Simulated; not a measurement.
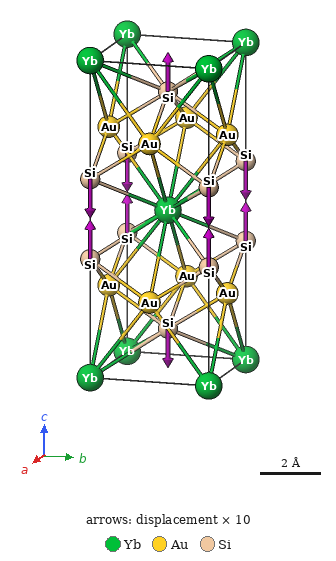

This is a relaxation of crystalline YbSi2Au2 (a generated structure, set up in I4/mmm) (coarse preliminary run). The starting structure is drawn; purple arrows show the displacements (the part carried along by the change of the cell is left out), 10 times their true length.

Style: ball-and-stick. Shown: the conventional cell (2 times the calculation's cell), slightly off an axis. Lengths and directions refer to the drawn axes.

The calculation used DFT r2SCAN, scalar-relativistic, plane waves, PAW. (plane-wave cutoff 500 eV; k-point mesh 6 × 6 × 6; occupations gaussian; smearing width 0.1 eV; no spin polarisation; cell and atoms relaxed; force threshold 0.05 eV/Å; at most 80 steps)

Question: What happened in the run?

Answer: The largest moves relative to the cell, 0.14 Å, are those of Si atoms. Au and Yb stay in place. Cell: a = b 4.145 → 4.272 Å (+3.0 %), c 10.856 → 10.117 Å (−6.8 %). Volume −1.0 %. Among the contacts that change: Si–Si 2.736 → 2.277 Å, Au–Yb 3.415 → 3.310 Å, Au–Si 2.471 → 2.549 Å, Si–Yb 3.235 → 3.228 Å. The space group stays I4/mmm (No. 139). The energy falls by 149 meV per atom in 3 accepted moves (5 points after the start). Largest force component: 2.4 eV/Å at the start, 0.0029 eV/Å at the end. The pressure goes from 3.40 to 0.02 GPa. The line search rejected the trial step at point 2 of the run. The SCF was repeated once at an unchanged geometry on a basis and grid sized afresh for the cell, which shifted the energy by 0.1 meV per atom at most. Cost: 18 s on 8 threads of Arm Neoverse V1 (shared host), peak memory 0.83 GiB.

Limits of the set-up: 4f states are treated without a Hubbard U.
